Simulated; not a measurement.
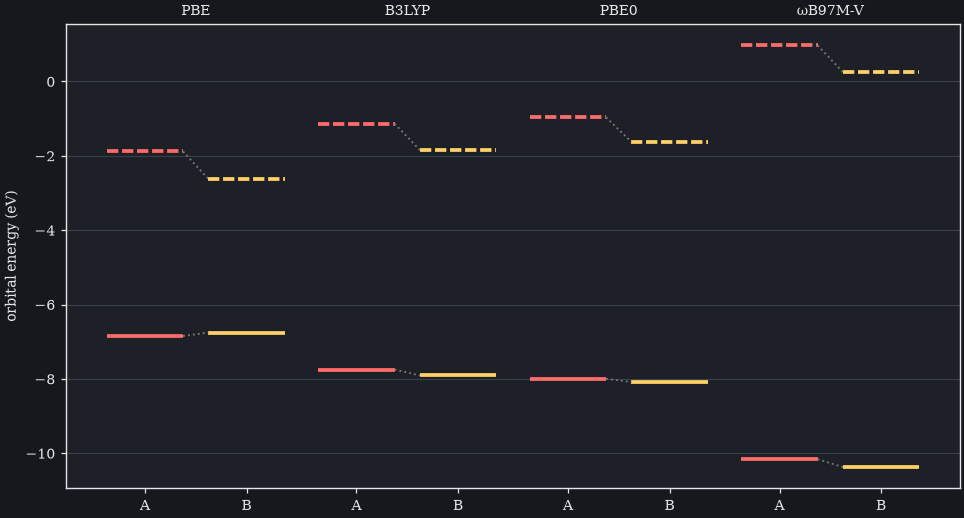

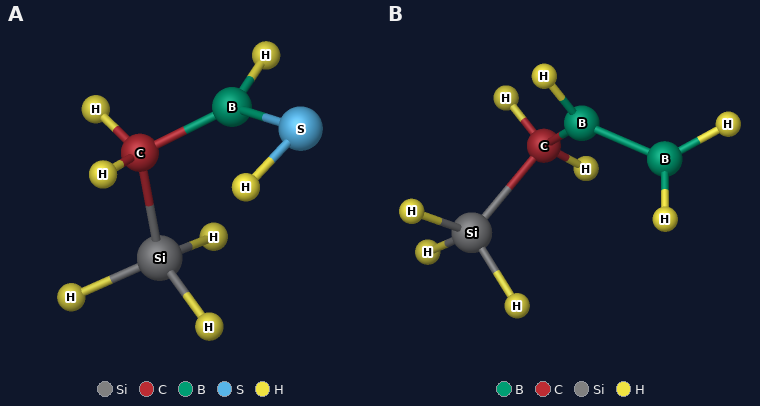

One change: A, CH₇BSSi (SMILES [SiH3]CBS), becomes B, CH₈B₂Si (SMILES BBC[SiH3]). SH on B is replaced by BH₂. HOMO (solid) and LUMO (dashed) computed in def2-TZVPP at PBE0-D4/def2-TZVP geometries, both minima by their frequencies, gas phase. Empty levels above zero depend strongly on the basis.

What does the change do to HOMO and LUMO?

PBE: the HOMO rises by 0.09 eV, the LUMO falls by 0.74 eV, and the separation goes from 4.96 to 4.13 eV. B3LYP: the HOMO falls by 0.16 eV, the LUMO falls by 0.71 eV, and the separation goes from 6.61 to 6.06 eV. PBE0: the HOMO falls by 0.09 eV, the LUMO falls by 0.66 eV, and the separation goes from 7.03 to 6.46 eV. ωB97M-V: the HOMO falls by 0.21 eV, the LUMO falls by 0.72 eV, and the separation goes from 11.13 to 10.63 eV.

Do the functionals agree on the effect?

Not on every direction; the HOMO shift lies between −0.21 and 0.09 eV and the LUMO shift between −0.74 and −0.66 eV, while the separations themselves differ by up to 6.5 eV between functionals.

Note: one conformer of each flexible molecule.
